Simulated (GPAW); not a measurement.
# Eigenchannels: In chain with one Zn atom in line

The transmission of an In chain with one Zn atom in line is taken apart here into eigenchannels, independent ways through the junction (PBE in GPAW, DZP basis). They are numbered by size at each energy, so that one number can stand for different waves at different energies. The atoms stand where they were built, without relaxation. Spin–orbit coupling is left out. Both spins are treated alike.

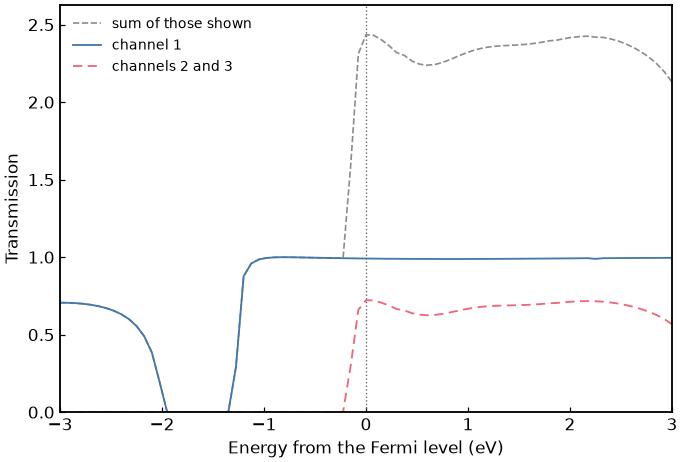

At the Fermi level channel 1, channel 2 and channel 3 pass 0.99, 0.72 and 0.72 of an electron wave for each spin. In this window channel 2 passes more than a tenth only from −0.15 eV on. The leads are straight, evenly spaced chains, which a free chain of such atoms needn't be.

Unless a measurement is named, the values are calculated.

Run time: 40 s on 1 thread of Arm Neoverse V2, shared host (GPAW, transmission, PBE, LCAO, ZnIn10, 11 atoms, k-mesh 1×1×3, basis dzp, transverse mesh 1×1).
